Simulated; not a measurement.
# Molecular dynamics, with input and output: C$_{2}$H$_{5}$ClZn (part 1 of 3)

System: C$_{2}$H$_{5}$ClZn.
Method: RKS PBE-D4/def2-mTZVP.

It belongs to a series of runs on one base structure; here: dynamics from the highest image of the converged band. Figures and captions count atoms from 1; the log counts them from 0 in places.

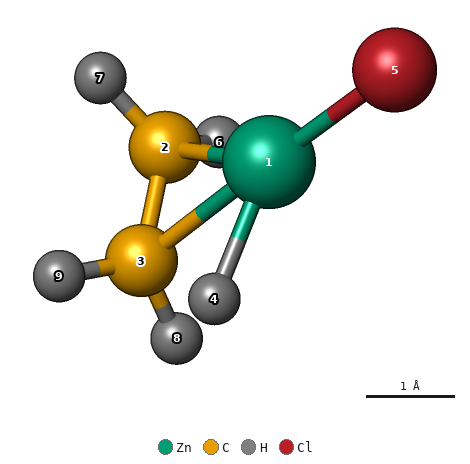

The starting structure (ball-and-stick view, seen at a tilt; atoms are numbered from 1 in the order of the input). Sticks mark near contacts. Bond lengths as drawn: Cl–Zn 2.13 Å, C–C 1.44 Å, C–H 1.09 Å, C–Zn 2.08 to 2.16 Å and H–Zn 1.71 Å.

Input:
```yaml
crystal:
  periodic: [false, false, false]
  atoms:
    - { symbol: Zn, position_ang: [-0.262833, 0.798932, 0.970392] }
    - { symbol: C, position_ang: [0.871848, 0.050226, -0.598718] }
    - { symbol: C, position_ang: [-0.303956, -0.768747, -0.51719] }
    - { symbol: H, position_ang: [-1.444337, -0.399283, 0.690152] }
    - { symbol: Cl, position_ang: [-0.296052, 2.324571, 2.458493] }
    - { symbol: H, position_ang: [1.815998, -0.354912, -0.232948] }
    - { symbol: H, position_ang: [0.940914, 0.786438, -1.400462] }
    - { symbol: H, position_ang: [-0.227328, -1.777517, -0.107526] }
    - { symbol: H, position_ang: [-1.094155, -0.659809, -1.262193] }
basis:
  gaussian: { orbitals: def2-mTZVP }
hamiltonian:
  xc: pbe
  dispersion: d4
md:
  timestep: 0.5
  n_steps: 200
  ensemble: nve
  temperature: 300.0
  initial_velocities: maxwell_boltzmann
  seed: 6954
```

Run as:
```bash
dft run input.yaml --threads 2 --pin off --max-ram 3072MiB --backend cpu --events-out ev --progress --plain --runs-dir out
```

The program's output:
```
Engine: dft, x86_64-unknown-linux-gnu
Functional definition: PBE
  parameter kappa = 0.804
  parameter beta = 0.06672455060314922
  exchange = pbe_x(kappa = kappa, mu = beta*pi^2/3)
  correlation = pbe_c(beta = beta)
1195 factors; their error is unknown
mean field evaluation 1: about -63060.2218 eV, gradient 1.2e2 eV
mean field evaluation 2: about -62956.8017 eV, gradient 2.6e2 eV
mean field evaluation 4: about -63080.9699 eV, gradient 2.4e1 eV
mean field evaluation 8: about -63082.5652 eV, gradient 3.3e-1 eV
mean field evaluation 16: about -63082.5206 eV, gradient 3.1e-4 eV
mean field -63082.52058150 eV, -2318.2398725019 hartree, gradient 2.7e-5 eV, S^2 0.000000; 0 other end points of the search recorded, 0 dependent functions left out
the calculation of the forces begins
reference -63082.52062081 eV, -2318.2398739466 hartree; 32, 32 occupied and 76, 76 virtual orbitals, 1195 factors
md step     0: t =     0.00 fs  T =   300.0 K  F+E_penalty+E_count = -63082.69083950 eV  E_kin = 0.271446 eV  conserved = -63082.41939350 eV  (30 SCF iters)
these checks for a lower state are left out or cut short: starts, cluster_reference, orbital_swaps, neighbouring_geometries, increment
1195 factors; their error is unknown
mean field -63082.51252718 eV, -2318.2395765111 hartree, gradient 1.6e-5 eV, S^2 0.000000; 0 other end points of the search recorded, 0 dependent functions left out
the calculation of the forces begins
reference -63082.51256651 eV, -2318.2395779563 hartree; 32, 32 occupied and 76, 76 virtual orbitals, 1195 factors
md step     1: t =     0.50 fs  T =   291.3 K  F+E_penalty+E_count = -63082.68282769 eV  E_kin = 0.263589 eV  conserved = -63082.41923881 eV  (33 SCF iters, 3 dispersion substeps)
[... from here on the SCF iterations and repeated set-up lines of each step are left out, up to the last step ...]
md step     2: t =     1.00 fs  T =   267.9 K  F+E_penalty+E_count = -63082.66131933 eV  E_kin = 0.242417 eV  conserved = -63082.41890241 eV  (33 SCF iters, 3 dispersion substeps)
md step     3: t =     1.50 fs  T =   235.4 K  F+E_penalty+E_count = -63082.63148972 eV  E_kin = 0.213001 eV  conserved = -63082.41848885 eV  (33 SCF iters, 3 dispersion substeps)
md step     4: t =     2.00 fs  T =   200.8 K  F+E_penalty+E_count = -63082.59976615 eV  E_kin = 0.181650 eV  conserved = -63082.41811641 eV  (34 SCF iters, 3 dispersion substeps)
md step     5: t =     2.50 fs  T =   170.3 K  F+E_penalty+E_count = -63082.57196607 eV  E_kin = 0.154085 eV  conserved = -63082.41788107 eV  (34 SCF iters, 3 dispersion substeps)
md step     6: t =     3.00 fs  T =   148.0 K  F+E_penalty+E_count = -63082.55177324 eV  E_kin = 0.133945 eV  conserved = -63082.41782821 eV  (34 SCF iters, 3 dispersion substeps)
md step     7: t =     3.50 fs  T =   134.9 K  F+E_penalty+E_count = -63082.54000307 eV  E_kin = 0.122060 eV  conserved = -63082.41794311 eV  (34 SCF iters, 3 dispersion substeps)
md step     8: t =     4.00 fs  T =   128.9 K  F+E_penalty+E_count = -63082.53481616 eV  E_kin = 0.116653 eV  conserved = -63082.41816351 eV  (34 SCF iters, 3 dispersion substeps)
md step     9: t =     4.50 fs  T =   126.3 K  F+E_penalty+E_count = -63082.53269005 eV  E_kin = 0.114283 eV  conserved = -63082.41840728 eV  (33 SCF iters, 3 dispersion substeps)
md step    10: t =     5.00 fs  T =   122.8 K  F+E_penalty+E_count = -63082.52974074 eV  E_kin = 0.111146 eV  conserved = -63082.41859474 eV  (33 SCF iters, 3 dispersion substeps)
md step    11: t =     5.50 fs  T =   115.3 K  F+E_penalty+E_count = -63082.52301325 eV  E_kin = 0.104350 eV  conserved = -63082.41866345 eV  (33 SCF iters, 3 dispersion substeps)
md step    12: t =     6.00 fs  T =   102.7 K  F+E_penalty+E_count = -63082.51148779 eV  E_kin = 0.092910 eV  conserved = -63082.41857747 eV  (33 SCF iters, 3 dispersion substeps)
md step    13: t =     6.50 fs  T =    86.5 K  F+E_penalty+E_count = -63082.49662615 eV  E_kin = 0.078285 eV  conserved = -63082.41834129 eV  (34 SCF iters, 3 dispersion substeps)
md step    14: t =     7.00 fs  T =    71.0 K  F+E_penalty+E_count = -63082.48224849 eV  E_kin = 0.064234 eV  conserved = -63082.41801411 eV  (34 SCF iters, 3 dispersion substeps)
md step    15: t =     7.50 fs  T =    61.7 K  F+E_penalty+E_count = -63082.47354613 eV  E_kin = 0.055837 eV  conserved = -63082.41770933 eV  (34 SCF iters, 3 dispersion substeps)
md step    16: t =     8.00 fs  T =    63.8 K  F+E_penalty+E_count = -63082.47528939 eV  E_kin = 0.057730 eV  conserved = -63082.41755949 eV  (34 SCF iters, 3 dispersion substeps)
md step    17: t =     8.50 fs  T =    79.7 K  F+E_penalty+E_count = -63082.48979416 eV  E_kin = 0.072142 eV  conserved = -63082.41765255 eV  (52 SCF iters, 3 dispersion substeps)
md step    18: t =     9.00 fs  T =   107.9 K  F+E_penalty+E_count = -63082.51560459 eV  E_kin = 0.097627 eV  conserved = -63082.41797785 eV  (33 SCF iters, 3 dispersion substeps)
md step    19: t =     9.50 fs  T =   142.8 K  F+E_penalty+E_count = -63082.54767633 eV  E_kin = 0.129251 eV  conserved = -63082.41842504 eV  (32 SCF iters, 3 dispersion substeps)
md step    20: t =    10.00 fs  T =   177.1 K  F+E_penalty+E_count = -63082.57906521 eV  E_kin = 0.160226 eV  conserved = -63082.41883893 eV  (33 SCF iters, 3 dispersion substeps)
md step    21: t =    10.50 fs  T =   203.6 K  F+E_penalty+E_count = -63082.60330972 eV  E_kin = 0.184220 eV  conserved = -63082.41908977 eV  (33 SCF iters, 3 dispersion substeps)
md step    22: t =    11.00 fs  T =   218.1 K  F+E_penalty+E_count = -63082.61644815 eV  E_kin = 0.197330 eV  conserved = -63082.41911844 eV  (33 SCF iters, 3 dispersion substeps)
md step    23: t =    11.50 fs  T =   220.0 K  F+E_penalty+E_count = -63082.61796778 eV  E_kin = 0.199024 eV  conserved = -63082.41894419 eV  (33 SCF iters, 3 dispersion substeps)
md step    24: t =    12.00 fs  T =   212.1 K  F+E_penalty+E_count = -63082.61053709 eV  E_kin = 0.191890 eV  conserved = -63082.41864719 eV  (33 SCF iters, 3 dispersion substeps)
md step    25: t =    12.50 fs  T =   199.4 K  F+E_penalty+E_count = -63082.59877490 eV  E_kin = 0.180437 eV  conserved = -63082.41833800 eV  (34 SCF iters, 3 dispersion substeps)
md step    26: t =    13.00 fs  T =   187.2 K  F+E_penalty+E_count = -63082.58752740 eV  E_kin = 0.169406 eV  conserved = -63082.41812177 eV  (34 SCF iters, 3 dispersion substeps)
md step    27: t =    13.50 fs  T =   179.2 K  F+E_penalty+E_count = -63082.58022207 eV  E_kin = 0.162158 eV  conserved = -63082.41806357 eV  (35 SCF iters, 3 dispersion substeps)
md step    28: t =    14.00 fs  T =   176.5 K  F+E_penalty+E_count = -63082.57783852 eV  E_kin = 0.159670 eV  conserved = -63082.41816868 eV  (34 SCF iters, 3 dispersion substeps)
md step    29: t =    14.50 fs  T =   177.3 K  F+E_penalty+E_count = -63082.57880773 eV  E_kin = 0.160421 eV  conserved = -63082.41838628 eV  (34 SCF iters, 3 dispersion substeps)
md step    30: t =    15.00 fs  T =   178.1 K  F+E_penalty+E_count = -63082.57978859 eV  E_kin = 0.161155 eV  conserved = -63082.41863316 eV  (33 SCF iters, 3 dispersion substeps)
md step    31: t =    15.50 fs  T =   174.8 K  F+E_penalty+E_count = -63082.57696808 eV  E_kin = 0.158146 eV  conserved = -63082.41882242 eV  (33 SCF iters, 3 dispersion substeps)
md step    32: t =    16.00 fs  T =   164.2 K  F+E_penalty+E_count = -63082.56744744 eV  E_kin = 0.148564 eV  conserved = -63082.41888314 eV  (33 SCF iters, 3 dispersion substeps)
md step    33: t =    16.50 fs  T =   145.5 K  F+E_penalty+E_count = -63082.55038109 eV  E_kin = 0.131608 eV  conserved = -63082.41877304 eV  (33 SCF iters, 3 dispersion substeps)
md step    34: t =    17.00 fs  T =   120.6 K  F+E_penalty+E_count = -63082.52763869 eV  E_kin = 0.109147 eV  conserved = -63082.41849204 eV  (34 SCF iters, 3 dispersion substeps)
md step    35: t =    17.50 fs  T =    94.7 K  F+E_penalty+E_count = -63082.50376667 eV  E_kin = 0.085669 eV  conserved = -63082.41809792 eV  (34 SCF iters, 3 dispersion substeps)
md step    36: t =    18.00 fs  T =    74.4 K  F+E_penalty+E_count = -63082.48502614 eV  E_kin = 0.067316 eV  conserved = -63082.41770992 eV  (34 SCF iters, 3 dispersion substeps)
md step    37: t =    18.50 fs  T =    66.3 K  F+E_penalty+E_count = -63082.47750135 eV  E_kin = 0.060024 eV  conserved = -63082.41747766 eV  (33 SCF iters, 3 dispersion substeps)
md step    38: t =    19.00 fs  T =    74.4 K  F+E_penalty+E_count = -63082.48479145 eV  E_kin = 0.067278 eV  conserved = -63082.41751375 eV  (33 SCF iters, 3 dispersion substeps)
md step    39: t =    19.50 fs  T =    97.8 K  F+E_penalty+E_count = -63082.50631022 eV  E_kin = 0.088484 eV  conserved = -63082.41782638 eV  (33 SCF iters, 3 dispersion substeps)
md step    40: t =    20.00 fs  T =   131.4 K  F+E_penalty+E_count = -63082.53717997 eV  E_kin = 0.118875 eV  conserved = -63082.41830526 eV  (32 SCF iters, 3 dispersion substeps)
md step    41: t =    20.50 fs  T =   167.0 K  F+E_penalty+E_count = -63082.56991806 eV  E_kin = 0.151143 eV  conserved = -63082.41877538 eV  (32 SCF iters, 3 dispersion substeps)
md step    42: t =    21.00 fs  T =   196.8 K  F+E_penalty+E_count = -63082.59711899 eV  E_kin = 0.178039 eV  conserved = -63082.41908009 eV  (33 SCF iters, 3 dispersion substeps)
md step    43: t =    21.50 fs  T =   215.2 K  F+E_penalty+E_count = -63082.61388998 eV  E_kin = 0.194749 eV  conserved = -63082.41914049 eV  (33 SCF iters, 3 dispersion substeps)
md step    44: t =    22.00 fs  T =   221.2 K  F+E_penalty+E_count = -63082.61911436 eV  E_kin = 0.200144 eV  conserved = -63082.41897085 eV  (33 SCF iters, 3 dispersion substeps)
md step    45: t =    22.50 fs  T =   217.3 K  F+E_penalty+E_count = -63082.61527490 eV  E_kin = 0.196617 eV  conserved = -63082.41865839 eV  (33 SCF iters, 3 dispersion substeps)
md step    46: t =    23.00 fs  T =   208.7 K  F+E_penalty+E_count = -63082.60712599 eV  E_kin = 0.188801 eV  conserved = -63082.41832473 eV  (33 SCF iters, 3 dispersion substeps)
md step    47: t =    23.50 fs  T =   200.8 K  F+E_penalty+E_count = -63082.59981079 eV  E_kin = 0.181729 eV  conserved = -63082.41808175 eV  (33 SCF iters, 3 dispersion substeps)
md step    48: t =    24.00 fs  T =   198.0 K  F+E_penalty+E_count = -63082.59711431 eV  E_kin = 0.179120 eV  conserved = -63082.41799445 eV  (33 SCF iters, 3 dispersion substeps)
md step    49: t =    24.50 fs  T =   201.5 K  F+E_penalty+E_count = -63082.60042717 eV  E_kin = 0.182361 eV  conserved = -63082.41806575 eV  (52 SCF iters, 3 dispersion substeps)
md step    50: t =    25.00 fs  T =   210.5 K  F+E_penalty+E_count = -63082.60866637 eV  E_kin = 0.190420 eV  conserved = -63082.41824672 eV  (33 SCF iters, 3 dispersion substeps)
md step    51: t =    25.50 fs  T =   221.6 K  F+E_penalty+E_count = -63082.61900446 eV  E_kin = 0.200540 eV  conserved = -63082.41846403 eV  (33 SCF iters, 3 dispersion substeps)
md step    52: t =    26.00 fs  T =   231.4 K  F+E_penalty+E_count = -63082.62800928 eV  E_kin = 0.209364 eV  conserved = -63082.41864488 eV  (33 SCF iters, 3 dispersion substeps)
md step    53: t =    26.50 fs  T =   236.6 K  F+E_penalty+E_count = -63082.63281286 eV  E_kin = 0.214083 eV  conserved = -63082.41872940 eV  (33 SCF iters, 3 dispersion substeps)
md step    54: t =    27.00 fs  T =   235.9 K  F+E_penalty+E_count = -63082.63209246 eV  E_kin = 0.213417 eV  conserved = -63082.41867567 eV  (33 SCF iters, 3 dispersion substeps)
md step    55: t =    27.50 fs  T =   230.2 K  F+E_penalty+E_count = -63082.62675492 eV  E_kin = 0.208288 eV  conserved = -63082.41846710 eV  (33 SCF iters, 3 dispersion substeps)
md step    56: t =    28.00 fs  T =   223.3 K  F+E_penalty+E_count = -63082.62018372 eV  E_kin = 0.202056 eV  conserved = -63082.41812786 eV  (33 SCF iters, 3 dispersion substeps)
md step    57: t =    28.50 fs  T =   221.1 K  F+E_penalty+E_count = -63082.61782250 eV  E_kin = 0.200086 eV  conserved = -63082.41773618 eV  (33 SCF iters, 3 dispersion substeps)
md step    58: t =    29.00 fs  T =   230.5 K  F+E_penalty+E_count = -63082.62593294 eV  E_kin = 0.208520 eV  conserved = -63082.41741301 eV  (32 SCF iters, 3 dispersion substeps)
md step    59: t =    29.50 fs  T =   256.9 K  F+E_penalty+E_count = -63082.64970897 eV  E_kin = 0.232432 eV  conserved = -63082.41727739 eV  (32 SCF iters, 3 dispersion substeps)
md step    60: t =    30.00 fs  T =   302.9 K  F+E_penalty+E_count = -63082.69141282 eV  E_kin = 0.274029 eV  conserved = -63082.41738367 eV  (32 SCF iters, 3 dispersion substeps)
md step    61: t =    30.50 fs  T =   366.7 K  F+E_penalty+E_count = -63082.74948200 eV  E_kin = 0.331793 eV  conserved = -63082.41768910 eV  (32 SCF iters, 3 dispersion substeps)
md step    62: t =    31.00 fs  T =   443.3 K  F+E_penalty+E_count = -63082.81919012 eV  E_kin = 0.401111 eV  conserved = -63082.41807942 eV  (32 SCF iters, 3 dispersion substeps)
md step    63: t =    31.50 fs  T =   526.1 K  F+E_penalty+E_count = -63082.89448765 eV  E_kin = 0.476046 eV  conserved = -63082.41844135 eV  (32 SCF iters, 3 dispersion substeps)
md step    64: t =    32.00 fs  T =   609.1 K  F+E_penalty+E_count = -63082.96987314 eV  E_kin = 0.551143 eV  conserved = -63082.41873025 eV  (32 SCF iters, 3 dispersion substeps)
md step    65: t =    32.50 fs  T =   687.7 K  F+E_penalty+E_count = -63083.04122268 eV  E_kin = 0.622221 eV  conserved = -63082.41900149 eV  (32 SCF iters, 3 dispersion substeps)
md step    66: t =    33.00 fs  T =   757.9 K  F+E_penalty+E_count = -63083.10512788 eV  E_kin = 0.685736 eV  conserved = -63082.41939197 eV  (32 SCF iters, 3 dispersion substeps)
md step    67: t =    33.50 fs  T =   814.5 K  F+E_penalty+E_count = -63083.15704268 eV  E_kin = 0.736994 eV  conserved = -63082.42004914 eV  (32 SCF iters, 3 dispersion substeps)
md step    68: t =    34.00 fs  T =   849.2 K  F+E_penalty+E_count = -63083.18935181 eV  E_kin = 0.768354 eV  conserved = -63082.42099778 eV  (32 SCF iters, 3 dispersion substeps)
md step    69: t =    34.50 fs  T =   850.3 K  F+E_penalty+E_count = -63083.19135125 eV  E_kin = 0.769389 eV  conserved = -63082.42196206 eV  (32 SCF iters, 3 dispersion substeps)
md step    70: t =    35.00 fs  T =   808.3 K  F+E_penalty+E_count = -63083.15364311 eV  E_kin = 0.731387 eV  conserved = -63082.42225586 eV  (32 SCF iters, 3 dispersion substeps)
md step    71: t =    35.50 fs  T =   726.1 K  F+E_penalty+E_count = -63083.07802323 eV  E_kin = 0.656953 eV  conserved = -63082.42107033 eV  (32 SCF iters, 3 dispersion substeps)
md step    72: t =    36.00 fs  T =   629.6 K  F+E_penalty+E_count = -63082.98801714 eV  E_kin = 0.569630 eV  conserved = -63082.41838687 eV  (32 SCF iters, 3 dispersion substeps)
md step    73: t =    36.50 fs  T =   564.9 K  F+E_penalty+E_count = -63082.92696471 eV  E_kin = 0.511138 eV  conserved = -63082.41582635 eV  (32 SCF iters, 3 dispersion substeps)
md step    74: t =    37.00 fs  T =   572.4 K  F+E_penalty+E_count = -63082.93356231 eV  E_kin = 0.517938 eV  conserved = -63082.41562439 eV  (32 SCF iters, 3 dispersion substeps)
md step    75: t =    37.50 fs  T =   654.9 K  F+E_penalty+E_count = -63083.01066625 eV  E_kin = 0.592597 eV  conserved = -63082.41806904 eV  (33 SCF iters, 3 dispersion substeps)
md step    76: t =    38.00 fs  T =   774.1 K  F+E_penalty+E_count = -63083.12147990 eV  E_kin = 0.700377 eV  conserved = -63082.42110295 eV  (33 SCF iters, 3 dispersion substeps)
md step    77: t =    38.50 fs  T =   879.3 K  F+E_penalty+E_count = -63083.21831441 eV  E_kin = 0.795576 eV  conserved = -63082.42273873 eV  (33 SCF iters, 3 dispersion substeps)
md step    78: t =    39.00 fs  T =   938.8 K  F+E_penalty+E_count = -63083.27204752 eV  E_kin = 0.849426 eV  conserved = -63082.42262152 eV  (33 SCF iters, 3 dispersion substeps)
md step    79: t =    39.50 fs  T =   948.2 K  F+E_penalty+E_count = -63083.27945375 eV  E_kin = 0.857973 eV  conserved = -63082.42148067 eV  (33 SCF iters, 3 dispersion substeps)
md step    80: t =    40.00 fs  T =   921.5 K  F+E_penalty+E_count = -63083.25392963 eV  E_kin = 0.833788 eV  conserved = -63082.42014137 eV  (33 SCF iters, 3 dispersion substeps)
md step    81: t =    40.50 fs  T =   877.9 K  F+E_penalty+E_count = -63083.21343983 eV  E_kin = 0.794350 eV  conserved = -63082.41909008 eV  (33 SCF iters, 3 dispersion substeps)
md step    82: t =    41.00 fs  T =   833.7 K  F+E_penalty+E_count = -63083.17279090 eV  E_kin = 0.754321 eV  conserved = -63082.41846960 eV  (52 SCF iters, 3 dispersion substeps)
md step    83: t =    41.50 fs  T =   798.8 K  F+E_penalty+E_count = -63083.14095435 eV  E_kin = 0.722748 eV  conserved = -63082.41820608 eV  (33 SCF iters, 3 dispersion substeps)
md step    84: t =    42.00 fs  T =   777.7 K  F+E_penalty+E_count = -63083.12179606 eV  E_kin = 0.703659 eV  conserved = -63082.41813659 eV  (33 SCF iters, 3 dispersion substeps)
md step    85: t =    42.50 fs  T =   771.7 K  F+E_penalty+E_count = -63083.11633041 eV  E_kin = 0.698226 eV  conserved = -63082.41810459 eV  (33 SCF iters, 3 dispersion substeps)
md step    86: t =    43.00 fs  T =   781.4 K  F+E_penalty+E_count = -63083.12500788 eV  E_kin = 0.706991 eV  conserved = -63082.41801698 eV  (33 SCF iters, 3 dispersion substeps)
md step    87: t =    43.50 fs  T =   808.2 K  F+E_penalty+E_count = -63083.14910416 eV  E_kin = 0.731239 eV  conserved = -63082.41786505 eV  (33 SCF iters, 3 dispersion substeps)
```

Run time: the PBE-D4/def2-mTZVP dynamics run behind this (9 atoms in its input) needed 4.2 min (wall time) on 2 threads of AMD EPYC 9R14 (Zen 4), with a peak memory of 0.24 GiB. The host was shared, so the time is rough. The program was a development build.
